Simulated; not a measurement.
## 2H-WSSe bilayer (AA) in a perpendicular field

Aim: how the 2H-WSSe bilayer (AA) screens a field along its normal, and what the field does to its bands. A positive field points along +c.

Main program and level: unnamed code; plane-wave DFT, PBE-D3(BJ), built-in PAW, in the first sound run; inputs show where later runs differ.

## Step 1: The structure

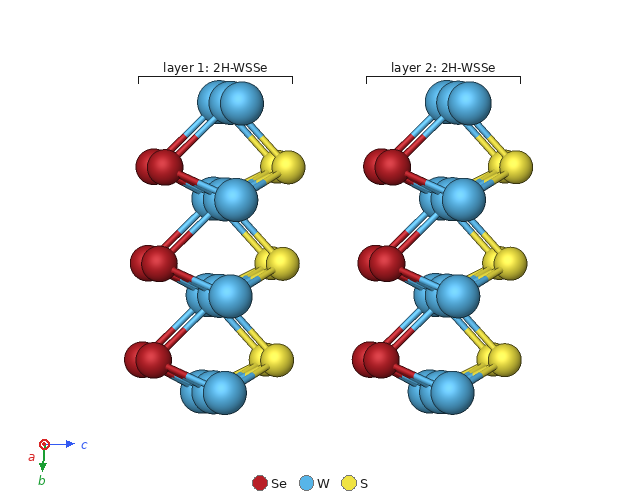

Start, viewed from the side, with the c axis across the page; selenium red, tungsten blue, sulfur yellow. 2×3×1 cells are drawn. Bonds to atoms that aren't drawn are left out. Some periodic images of atoms are drawn too.

The cell holds 6 atoms: 2 Se, 2 W and 2 S. Cell: a = 3.250 Å, b = 3.250 Å, c = 28.260 Å, α = 90.0°, β = 90.0°, γ = 120.0°. Regions: layer 1: 2H-WSSe, 3 atoms (1 Se, 1 W and 1 S); layer 2: 2H-WSSe, 3 atoms (1 Se, 1 W and 1 S). Vacuum lies along c.

## Step 2: Relaxation

The starting cell is a guess, so the in-plane lattice and the atoms are relaxed first, with the slab cut off from its images along the normal. The program lengthens the vector along the normal by itself, so c and the volume that it reports differ from the typed ones.

Input file input.yaml:

```yaml
crystal:
  lattice:
    - [3.25, 0.0, 0.0]
    - [-1.625, 2.8145825623, 0.0]
    - [0.0, 0.0, 28.2596256168]
  atoms:
    - { symbol: Se, position: [0.3333333333, 0.6666666667, 0.3184755567] }
    - { symbol: W, position: [0.0, 0.0, 0.3860886228] }
    - { symbol: S, position: [0.3333333333, 0.6666666667, 0.4460360862] }
    - { symbol: Se, position: [0.3333333333, 0.6666666667, 0.5539639138] }
    - { symbol: W, position: [0.0, 0.0, 0.6215769798] }
    - { symbol: S, position: [0.3333333333, 0.6666666667, 0.6815244433] }
  periodic: [true, true, false]
kpoints:
  mp_grid: { grid: [12, 12, 1] }
hamiltonian:
  xc: pbe
  dispersion: d3bj
scf:
  occupations: { method: fermi_dirac, width: 0.05 }
  convergence: { dr2_threshold: 1.0e-09 }
relax:
  f_tol: 0.004
  max_steps: 90
  cell: {}
output:
  write_potential: true
  write_density: true
  volumetric_format: npy
```

Run with:

```
> dft run input.yaml --threads 4 --pin off --max-ram 6144MiB --backend cpu --events-out ev --progress --plain --runs-dir out
```

Numbers of over 12 decimals in the logs are rounded to 6 here.

Log:

```text
Warning: crystal.periodic: the lattice vector that does not repeat stood 0.000° off the slab's normal, 28.260 Å along it as the deck builds it. The run solves the slab on a vector along the normal, 44.319 Å long, with every atom where it was (on the deck's vector they left 18.00 Å outside them, and the widest stretch free of ions among them is 3.05 Å). A fractional position that the run reports is one of the run's ce [...]
Warning: relax.cell: scf.convergence.dr2_threshold = 1e-9 eV is looser than the 1.46180155362e-10 eV advised for a relaxation that steers and ends on the stress (1e-10 eV for each atom of the cell: 6, times the square of relax.cell.stress_2d_tol = 0.05 N/m over 20.3 Å (the atoms' height at the walk's start and 5 Å past either face), 2.468e-2 GPa, over a crystal's default 0.05). What an SCF threshold leaves in a stress goes as its square root, and in the free energy as the threshold itself, and one threshold admits the most on a small cell: [figures from the program's tests cut] Set scf.convergence.dr2_threshold to 1.46180155362e-10 eV or tighter. [rest of the remark cut]
crystal.periodic: the lattice vector that does not repeat stood 0.000° off the slab's normal, 28.260 Å along it as the deck builds it. The run solves the slab on a vector along the normal, 44.319 Å long, with every atom where it was (on the deck's vector they left 18.00 Å outside them, and the widest stretch free of ions among them is 3.05 Å). A fractional position that the run reports is one of the run's cell, which [...]
Engine: dft, aarch64-unknown-linux-gnu
Pseudopotentials: kind: paw
Pseudopotential: Se, paw, valence charge 16, recommended cutoff 420 eV (normal), Se.paw
Pseudopotential: W, paw, valence charge 14, recommended cutoff 420 eV (normal), W.paw
Pseudopotential: S, paw, valence charge 6, recommended cutoff 420 eV (normal), S.paw
Functional definition: PBE
  parameter kappa = 0.804
  parameter beta = 0.066725
  exchange = pbe_x(kappa = kappa, mu = beta*pi^2/3)
  correlation = pbe_c(beta = beta)
Crystal: 6 atoms, lattice volume = 405.406 Å³
Basis set: ecut = 420 eV, 8081 PW (Γ), exchange–correlation on 48×48×600 points (8 copies of the dense FFT grid, shifted against one another)
Bands: 44, of which v1, the nominal top of the filled ones, is band 36 counted from 1 (35 counted from 0)
Symmetry: 6 space group operations
Space group: P3m1 (ITA 156), of the structure as read, at distance tolerance 7.4e-5 Å
k-points: 19 of 144 (time reversal used)
Non-local potential: Se, projectors of the file, l = 0: 2, l = 1: 2, l = 2: 3, l = 3: 1
Non-local potential: W, projectors of the file, l = 0: 3, l = 1: 2, l = 2: 2, l = 3: 1
Non-local potential: S, projectors of the file, l = 0: 2, l = 1: 2, l = 2: 2
PAW form: soft (Blöchl's): semilocal exchange-correlation on the pseudo side does not see the compensation charge
PAW one-centre angular grid: Se, 590 points (default); XC on 64 Gauss nodes
PAW one-centre angular grid: W, 590 points (default); XC on 64 Gauss nodes
PAW one-centre angular grid: S, 110 points (default); XC on 64 Gauss nodes
Initial density: superposition of atomic densities (neutral atoms: chi_scale 0, normalization atom), corrected by the library's trained network
Initial wavefunctions: pseudopotential atomic-orbital guess
Functional: x = pbe(κ = 0.804, μ = 0.219515), c = pbe(β = 0.066725)
SCF iter   1: F=—  HF=-33517.025980 eV  |F-HF|=—  |Δ(HF+E_count)|=         —  Δρ=3.37e-3  dr2=2.20e-1  ethr=1.77e-3  ⟨swp⟩=13.8  Hψ=4938  notcnv=0
preconditioner: auto → Resta (q_TF=auto, 2.045 Å⁻¹)  ε∞=3.0  [insulator: Δε(μ)=0.732 eV  Ē_g=7.773 eV  σ=0.050 eV  W_gap=1.00  n_scr=28 (ndim 8)  ℏωp=11.1 eV  f_vac=0.687  D(μ)=0.00/eV (n_scr^D=0)  ε∞_Penn≈3.0  vacuum switching on, ρ_ref=4.4e-3 e/Å³]
SCF iter   2: F=—  HF=-33517.053980 eV  |F-HF|=—  |Δ(HF+E_count)|=   2.80e-2  Δρ=3.44e-3  dr2=5.53e-1  ethr=3.06e-4  ⟨swp⟩=3.9  Hψ=1589  notcnv=0  defer=44  recentre
SCF iter   3: F=—  HF=-33517.017464 eV  |F-HF|=—  |Δ(HF+E_count)|=   3.65e-2  Δρ=1.92e-3  dr2=2.74e-2  ethr=3.06e-4  ⟨swp⟩=3.3  Hψ=1467  notcnv=0  defer=41
SCF iter   4: F=—  HF=-33517.021467 eV  |F-HF|=—  |Δ(HF+E_count)|=   4.00e-3  Δρ=7.29e-4  dr2=1.18e-2  ethr=3.81e-5  ⟨swp⟩=2.8  Hψ=1525  notcnv=0  defer=29
SCF iter   5: F=—  HF=-33517.020826 eV  |F-HF|=—  |Δ(HF+E_count)|=   6.41e-4  Δρ=2.48e-4  dr2=8.83e-4  ethr=1.64e-5  ⟨swp⟩=2.5  Hψ=1114  notcnv=0  defer=29
SCF iter   6: F=—  HF=-33517.020847 eV  |F-HF|=—  |Δ(HF+E_count)|=   2.08e-5  Δρ=1.55e-4  dr2=1.56e-4  ethr=1.23e-6  ⟨swp⟩=3.3  Hψ=1550  notcnv=0  defer=29
SCF iter   7: F=—  HF=-33517.020854 eV  |F-HF|=—  |Δ(HF+E_count)|=   6.68e-6  Δρ=8.59e-5  dr2=7.78e-5  ethr=2.17e-7  ⟨swp⟩=3.0  Hψ=1624  notcnv=0  defer=29
SCF iter   8: F=—  HF=-33517.020775 eV  |F-HF|=—  |Δ(HF+E_count)|=   7.89e-5  Δρ=2.66e-5  dr2=4.55e-6  ethr=1.08e-7  ⟨swp⟩=2.6  Hψ=1160  notcnv=0  defer=29
SCF iter   9: F=—  HF=-33517.020561 eV  |F-HF|=—  |Δ(HF+E_count)|=   2.14e-4  Δρ=1.13e-5  dr2=1.97e-6  ethr=6.33e-9  ⟨swp⟩=3.1  Hψ=1828  notcnv=0  defer=29
SCF iter  10: F=—  HF=-33517.020561 eV  |F-HF|=—  |Δ(HF+E_count)|=   1.04e-7  Δρ=5.05e-6  dr2=2.95e-7  ethr=2.74e-9  ⟨swp⟩=3.5  Hψ=1651  notcnv=0  defer=29
SCF iter  11: F=—  HF=-33517.020561 eV  |F-HF|=—  |Δ(HF+E_count)|=   6.32e-8  Δρ=3.92e-6  dr2=2.50e-7  ethr=4.10e-10  ⟨swp⟩=3.1  Hψ=1496  notcnv=0  defer=29
SCF iter  12: F=—  HF=-33517.020561 eV  |F-HF|=—  |Δ(HF+E_count)|=   6.01e-9  Δρ=1.08e-6  dr2=8.76e-9  ethr=3.47e-10  ⟨swp⟩=2.5  Hψ=1129  notcnv=0  defer=29
SCF iter  13: F=—  HF=-33517.020561 eV  |F-HF|=—  |Δ(HF+E_count)|=   1.11e-8  Δρ=3.53e-7  dr2=3.15e-9  ethr=1.22e-11  ⟨swp⟩=3.7  Hψ=1605  notcnv=0  defer=29
SCF iter  14: F=—  HF=-33517.020561 eV  |F-HF|=—  |Δ(HF+E_count)|=   1.71e-9  Δρ=3.19e-7  dr2=2.84e-9  ethr=4.38e-12  ⟨swp⟩=3.2  Hψ=1246  notcnv=0  defer=29
SCF iter  15: F=-33517.020561 eV  HF=-33517.020561 eV  |F-HF|=1.18e-9  |Δ(HF+E_count)|=  1.09e-10  Δρ=1.07e-7  dr2=9.56e-11  ethr=1.39e-12  ⟨swp⟩=10.3  Hψ=6332  notcnv=0
SCF 1 converged in 15 iterations: F = -33517.020561 eV  dr2 = 9.56e-11
  greatest PAW one-centre occupation: 1.000 electrons in one spin orbital (limit 2), on the Se atom at site 3 (counted from 0), in its partial waves of l = 2
relax step   1: F+E_penalty+E_count = -33517.02056146 eV  Δ(F+E_penalty+E_count) = +0.000e0 eV  max|allowed force component| = 3.054e0 eV/Å  Δτ_max = 0.0000 Å  P = -13.225 N/m  Ω = 405.406 Å³  fix = [c, alpha, beta]  reactions: c +0.000 N/m  (15 SCF iters, accepted)
Crystal: 6 atoms, lattice volume = 399.892 Å³
[...]
SCF iter  10: F=—  HF=-33518.160587 eV  |F-HF|=—  |Δ(HF+E_count)|=   6.74e-7  Δρ=8.80e-6  dr2=6.97e-7  ethr=2.22e-8  ⟨swp⟩=2.7  Hψ=1268  notcnv=0  defer=21
SCF iter  11: F=—  HF=-33518.160364 eV  |F-HF|=—  |Δ(HF+E_count)|=   2.23e-4  Δρ=3.13e-6  dr2=6.31e-8  ethr=9.68e-10  ⟨swp⟩=3.4  Hψ=1856  notcnv=0  defer=25
SCF iter  12: F=—  HF=-33518.160364 eV  |F-HF|=—  |Δ(HF+E_count)|=   4.63e-8  Δρ=1.20e-6  dr2=9.68e-9  ethr=8.76e-11  ⟨swp⟩=3.2  Hψ=1824  notcnv=0  defer=25
SCF iter  13: F=—  HF=-33518.160364 eV  |F-HF|=—  |Δ(HF+E_count)|=   9.55e-9  Δρ=8.04e-7  dr2=1.40e-8  ethr=1.34e-11  ⟨swp⟩=3.3  Hψ=1744  notcnv=0  defer=26
SCF iter  14: F=—  HF=-33518.160364 eV  |F-HF|=—  |Δ(HF+E_count)|=  4.07e-10  Δρ=3.06e-7  dr2=1.93e-9  ethr=1.34e-11  ⟨swp⟩=2.9  Hψ=1177  notcnv=0  defer=27
SCF iter  15: F=-33518.160364 eV  HF=-33518.160364 eV  |F-HF|=1.53e-10  |Δ(HF+E_count)|=  9.02e-10  Δρ=1.43e-7  dr2=3.22e-10  ethr=1.39e-12  ⟨swp⟩=13.1  Hψ=6248  notcnv=0
SCF 3 converged in 15 iterations: F = -33518.160364 eV  dr2 = 3.22e-10
relax step   3: F+E_penalty+E_count = -33518.16036411 eV  Δ(F+E_penalty+E_count) = -1.663e-2 eV  max|allowed force component| = 2.754e-1 eV/Å  Δτ_max = 0.1879 Å  P = -1.158 N/m  Ω = 398.591 Å³  energy of the carried Pulay correction = +2.908e-4 eV  fix = [c, alpha, beta]  reactions: c -0.000 N/m  (15 SCF iters, accepted)
[...]
relax step   4: F+E_penalty+E_count = -33518.17053063 eV  Δ(F+E_penalty+E_count) = -1.017e-2 eV  max|allowed force component| = 2.645e-2 eV/Å  Δτ_max = 0.0882 Å  P = -0.188 N/m  Ω = 397.905 Å³  energy of the carried Pulay correction = +3.204e-4 eV  fix = [c, alpha, beta]  reactions: c -0.000 N/m  (12 SCF iters, accepted)
[...]
relax step   5: F+E_penalty+E_count = -33518.17086285 eV  Δ(F+E_penalty+E_count) = -3.322e-4 eV  max|allowed force component| = 1.175e-2 eV/Å  Δτ_max = 0.0257 Å  P = -0.005 N/m  Ω = 397.617 Å³  energy of the carried Pulay correction = +3.328e-4 eV  fix = [c, alpha, beta]  reactions: c -0.000 N/m  (11 SCF iters, accepted)
[...]
relax step   6: F+E_penalty+E_count = -33518.17090022 eV  Δ(F+E_penalty+E_count) = -3.737e-5 eV  max|allowed force component| = 1.970e-3 eV/Å  Δτ_max = 0.0067 Å  P = +0.005 N/m  Ω = 397.598 Å³  energy of the carried Pulay correction = +3.336e-4 eV  fix = [c, alpha, beta]  reactions: c +0.000 N/m  (9 SCF iters, accepted)
Initial wavefunctions: pseudopotential atomic-orbital guess (no wavefunctions were taken with the density)
iter 1 solved again at ethr=1.76e-7 eV; its pass at ethr=3.10e-3 eV (dr2=1.27e-4 eV) is discarded
SCF iter   1: F=—  HF=-33518.170729 eV  |F-HF|=—  |Δ(HF+E_count)|=         —  Δρ=1.67e-5  dr2=1.62e-7  ethr=1.76e-7  ⟨swp⟩=7.1  Hψ=9633  notcnv=0
preconditioner: auto → Resta (q_TF=auto, 2.052 Å⁻¹)  ε∞=2.7  [insulator: Δε(μ)=1.094 eV  Ē_g=8.546 eV  σ=0.050 eV  W_gap=1.00  n_scr=28 (ndim 8)  ℏωp=11.2 eV  f_vac=0.692  D(μ)=0.00/eV (n_scr^D=0)  ε∞_Penn≈2.7  vacuum switching on, ρ_ref=5.3e-3 e/Å³]
SCF iter   2: F=—  HF=-33518.170516 eV  |F-HF|=—  |Δ(HF+E_count)|=   2.13e-4  Δρ=8.69e-6  dr2=4.60e-8  ethr=2.24e-10  ⟨swp⟩=4.9  Hψ=2556  notcnv=0
SCF iter   3: F=—  HF=-33518.170516 eV  |F-HF|=—  |Δ(HF+E_count)|=   3.09e-8  Δρ=1.87e-6  dr2=5.02e-8  ethr=6.39e-11  ⟨swp⟩=2.9  Hψ=1715  notcnv=0
SCF iter   4: F=—  HF=-33518.170516 eV  |F-HF|=—  |Δ(HF+E_count)|=   4.07e-9  Δρ=8.14e-7  dr2=5.62e-9  ethr=6.39e-11  ⟨swp⟩=3.0  Hψ=1309  notcnv=0
SCF iter   5: F=-33518.170516 eV  HF=-33518.170516 eV  |F-HF|=2.69e-10  |Δ(HF+E_count)|=    0.00e0  Δρ=3.38e-7  dr2=5.28e-10  ethr=1.39e-12  ⟨swp⟩=15.1  Hψ=7850  notcnv=0
SCF 7 converged in 5 iterations: F = -33518.170516 eV  dr2 = 5.28e-10
relax step   7: F+E_penalty+E_count = -33518.17051598 eV  Δ(F+E_penalty+E_count) = +3.842e-4 eV  max|allowed force component| = 1.983e-3 eV/Å  Δτ_max = 0.0000 Å  P = +0.010 N/m  Ω = 397.598 Å³  fix = [c, alpha, beta]  reactions: c +0.000 N/m  stress off target by 1.05e-2 N/m on what of the cell is left free  SCF on the basis re-selected at this cell (its energy is not comparable with the rows above)  (5 SCF iters)
basis re-selected at this cell: Δ(F+E_penalty+E_count) = +3.842e-4 eV, ΔP = +0.005 N/m vs the last step (what re-selecting the basis moved, of the pressure what is left beyond the Pulay correction that the steps carried, after the strain that the cell walked since its last selection, with what the two solves' SCF thresholds leave and, on support functions, any second-order correction that the steps lacked; it is no m [...]
WARN: The output density's exchange-correlation potential varies sharply where the density is thin. Do not read a vacuum level from v_tot or v_xc, or from such a field of the output density. On a cell that repeats whose density bears no net charge and no dipole along the vacuum's axis use v_es (v_loc + v_h of the components); under efield.dipole_correction with no amplitude use v_es + v_field, which holds any externa [...]
SCF converged after 5 iterations
Free energy (F): -33518.170516 eV
Harris-Foulkes:  -33518.170516 eV  (|F-HF|=2.69e-10)
Internal energy: -33518.170514 eV  (E = F + TS)
E sigma→0 (E₀):  -33518.170515 eV
Entropy (-TS):   -0.000002 eV (-0.000 meV/atom)
Fermi energy:    -4.535399 eV
--- Per-component energies (eV) ---
  E_band       = -2283.880224
  E_kinetic    = 1355.992751
  E_local      = -367923.314585  (includes V_loc(G=0)·N_el)
  E_nonlocal   = -1132.796577
  E_hartree    = 183045.372512
  E_xc         = -938.691421
  E_vxc        = -851.766928  (∫ρ·V_xc dr)
  E_paw        = -22148.501831  (= ΣΔE_a)
  E_vpaw       = 177.265234  (= ΣTr[D̂ρ^β])
  E_aug_tail   = -0.001323  (compensation charges beyond the density's cutoff)
  E_ewald      = 174225.971412
  E_disp       = -2.201451  (pairwise vdW)
  E_smearing   = -0.000002  (= −TS)
  E_closure    = 0.000000  (closes the sum)
  Σ components = -33518.170516   (vs F -33518.170516, Δ=0.00e0)
--- Forces (eV/Å), atoms counted from 1 ---
  atom   1  Se     0.00000000    -0.00000000    -0.00061267
  atom   2  W      0.00000000     0.00000000     0.00052120
  atom   3  S      0.00000000     0.00000000     0.00050331
  atom   4  Se     0.00000000    -0.00000000     0.00003800
  atom   5  W      0.00000000     0.00000000    -0.00198384
  atom   6  S      0.00000000     0.00000000     0.00152989
  max |Σ_I F_I| component: 4.10e-6 eV/Å
--- 2D stress c σ (N/m, compression-positive) ---
        0.010472       0.000000      -0.000000
        0.000000       0.010472      -0.000000
       -0.000000      -0.000000       0.000000
  P = ½ c Tr σ = 0.0105 N/m
--- Band table (eV; the first three rows and the last of 19) ---
  k-point 0: bands = [... 32 lower, -6.2639, -6.2639, -5.8069, -5.1153, -2.7599, -2.7599, -2.5116, -2.5116, ... 4 higher]
  k-point 1: bands = [... 32 lower, -6.4187, -6.3600, -5.7887, -5.1785, -2.9565, -2.8692, -2.7132, -2.4872, ... 4 higher]
  k-point 2: bands = [... 32 lower, -6.6860, -6.5651, -5.9897, -5.4382, -3.5464, -3.0291, -2.9587, -2.6393, ... 4 higher]
  k-point 18: bands = [... 32 lower, -8.1496, -7.3765, -5.7386, -5.0587, -3.9147, -3.2309, -2.7234, -1.9758, ... 4 higher]
  the weakly bound empty levels are not read free of the cell's end (no_gap_told)
--- Relaxed structure (6 steps of the walk, 6 accepted, 1 SCFs on fresh bases) ---
  F+E_penalty+E_count = -33518.17051598 eV   max|allowed force component| = 1.983e-3 eV/Å   (the final SCF, on the basis selected at the relaxed cell)
  cell:  # Å, volume = 397.5981 Å³
    - [3.218553, 0.0, 0]
    - [-1.609276, 2.787348, 0]
    - [0, 0, 44.319251]
  atoms:
    - { symbol: Se, position: [0.333333, 0.666667, 0.205067] }
    - { symbol: W, position: [0, -3.700743415524894e-17, 0.243858] }
    - { symbol: S, position: [0.333333, 0.666667, 0.278631] }
    - { symbol: Se, position: [0.333333, 0.666667, 0.359291] }
    - { symbol: W, position: [0, -3.700743415524894e-17, 0.398065] }
    - { symbol: S, position: [0.333333, 0.666667, 0.432888] }
```

Run time: 6 min. Hardware: 4 threads of Arm Neoverse N1, shared host; peak memory 0.88 GiB; 9.9 min of CPU time.

Relaxation path:

| step | energy less that of the first step (eV) | largest force component (eV/Å) | volume (Å³) |
| --- | --- | --- | --- |
| 1 | 0.0000 | 3.0541 | 405.41 |
| 2 | -1.1232 | 0.7663 | 399.89 |
| 3 | -1.1398 | 0.2754 | 398.59 |
| 4 | -1.1500 | 0.0265 | 397.90 |
| 5 | -1.1503 | 0.0117 | 397.62 |
| 6 | -1.1503 | 0.0020 | 397.60 |
| 7* | -1.1500 | 0.0020 | 397.60 |

Relaxation steps marked * repeat the geometry before them on a plane-wave basis chosen anew for their cell, so energy and pressure can jump there.

The run keeps the 6 symmetry operations that it works with, so distortions that break them were not tested.

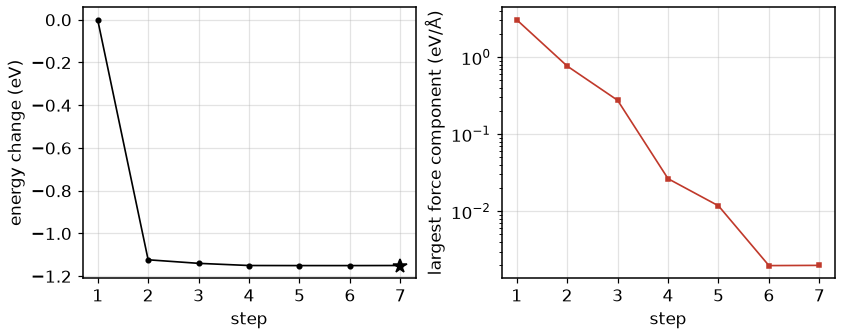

Energy and largest force along the relaxation. Stars mark steps on a basis chosen anew.

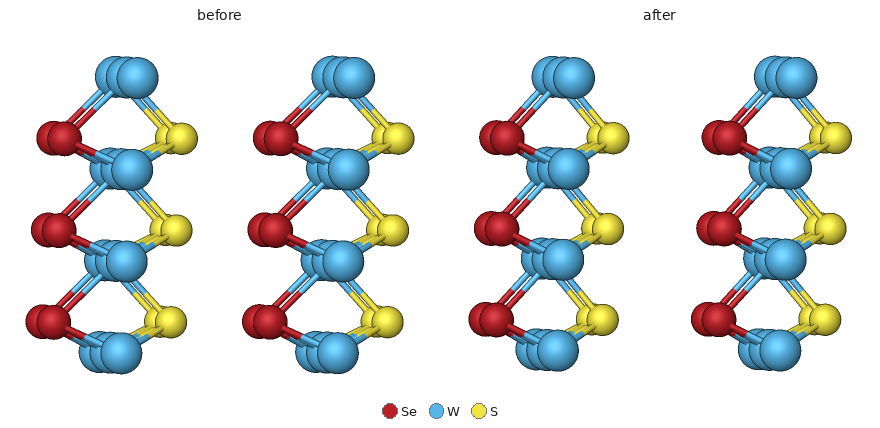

The structure before and after the relaxation, drawn at the same scale. Bonds to atoms that aren't drawn are left out.

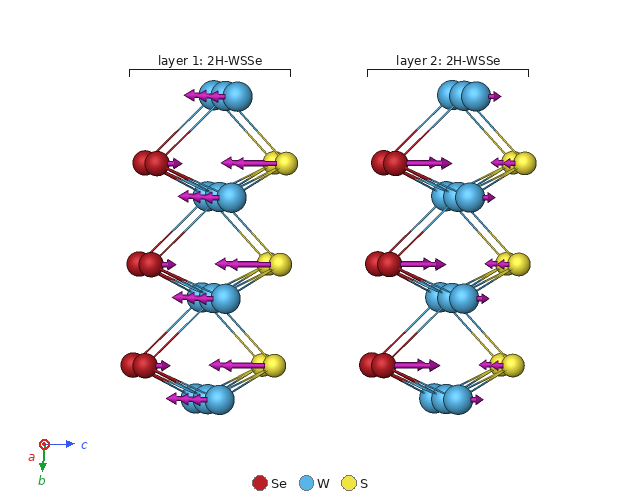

Displacements in the relaxation, exaggerated, measured against the changing cell; the longest in the cell stands for 0.27 Å. Bonds to atoms that aren't drawn are left out. 2×3×1 cells are drawn. Some periodic images of atoms are drawn too.

| cell as run | before | after | change |
| --- | --- | --- | --- |
| a (Å) | 3.250 | 3.219 | -1.0 % |
| b (Å) | 3.250 | 3.219 | -1.0 % |

The atoms that moved most (Å, along periodic axes as changes of fractional coordinates times the final cell, across vacuum about the mean position):

```
atom     dx     dy      dz  length
 Se4  0.000  0.000   0.269   0.269
  S3  0.000  0.000  -0.256   0.256
  W2  0.000  0.000  -0.103   0.103
 Se1  0.000  0.000   0.088   0.088
  W5  0.000  0.000   0.076   0.076
  S6  0.000  0.000  -0.074   0.074
```

The relaxed structure:

```xyz
6
Lattice="3.2186 0.0000 0.0000 -1.6093 2.7873 0.0000 0.0000 0.0000 44.3193" Properties=species:S:1:pos:R:3
Se    0.0000    1.8582    9.0884
W     0.0000    0.0000   10.8076
S     0.0000    1.8582   12.3487
Se    0.0000    1.8582   15.9235
W     0.0000    0.0000   17.6419
S     0.0000    1.8582   19.1853
```

The lattice constant a goes from 3.250 to 3.219 Å.

[end of part 1 of 4]

[Logs are printed without paths, hosts, clocks, repeated set-up lines and the standing remarks that a program may print on its own settings, such as how far it seeks lower states.]

[Hosts, paths, dates, database ids (printed as entryN), source tags and the programs' standing remarks are cut or masked in the printed files.]

[Maps of the electrostatic potential energy from the program leave out the sawtooth potential of an applied field or a dipole correction, so their vacuum need not be flat; planar profiles and work functions include it.]
